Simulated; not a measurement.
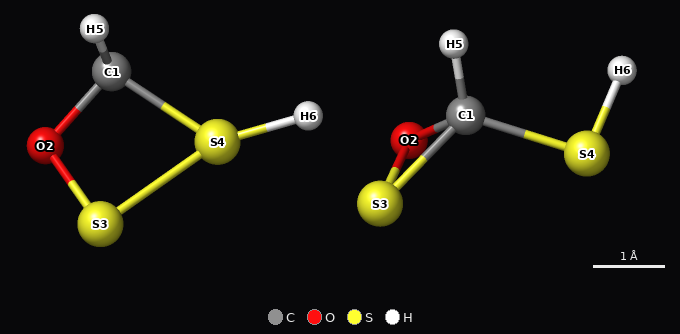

Two geometries of CH2OS2, drawn at one scale. One is the start of a relaxation, the other its converged end. The picture is a ball-and-stick view, seen face on.

Level of theory: RKS PBE-D4/def2-SVP. (force threshold 0.03 eV/Å; at most 250 steps)

**Which of the two is the end point?**

The right one is the relaxed one. The energy falls by 125.3 kcal/mol in 11 geometry steps. Largest force component: 3.3 eV/Å at the start, 0.021 eV/Å at the end. The atom that moves furthest after the best rigid fit is S3 (0.91 Å). Largest moves by element: S 0.91 Å, H 0.88 Å, C 0.83 Å, O 0.53 Å. Among the contacts that change: S3–S4 2.099 → 3.046 Å, C1–S3 2.332 → 1.796 Å, O2–S3 1.691 → 1.785 Å, C1–O2 1.420 → 1.385 Å. New bonds form, among them: C1–S3 (2.33 → 1.80 Å). Bonds break, among them: S3–S4 (2.10 → 3.05 Å). Bond angles that change, for instance: C1–S4–H6 131.2° → 94.7°, C1–O2–S3 96.7° → 67.7°, O2–C1–S4 99.2° → 119.7°. Cost: 21 s on 2 threads of Intel Xeon Platinum 8259CL @ 2.50GHz, on a shared host.
